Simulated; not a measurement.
# States layer by layer in two layers of 2H-MoTe₂

The density of states of two layers of 2H-MoTe₂, projected onto the atoms of each layer (r²SCAN-D4, 18 × 18 k-points in the plane). Symbols along the top name the layers, the dashed line is the valence edge. The brightest or darkest 1 % of values share one colour.

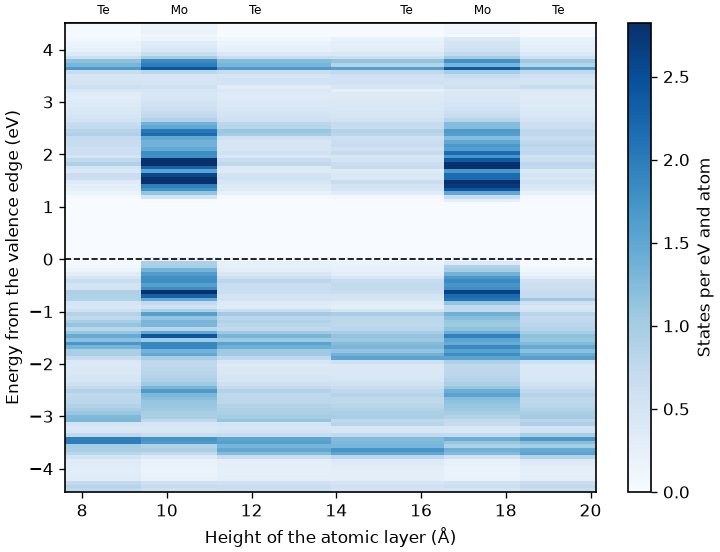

On this mesh of k-points the gap is 1.10 eV, and no layer has states in it. In the top 1 eV of the valence band the Mo layers at 10.3 and 17.4 Å have the most states per atom (1.41 per eV), in the lowest 1 eV of the conduction band the Mo layer at 17.4 Å (2.16). Spin–orbit coupling is left out.

Values given without a source come from calculations.

Measured cost: 36 s on 4 threads of Intel Xeon 6975P-C (Granite Rapids), shared host (SCF and DOS, r2SCAN-D4, Te2Mo, 6 atoms, k-mesh 18×18×1, cutoff 500 eV).
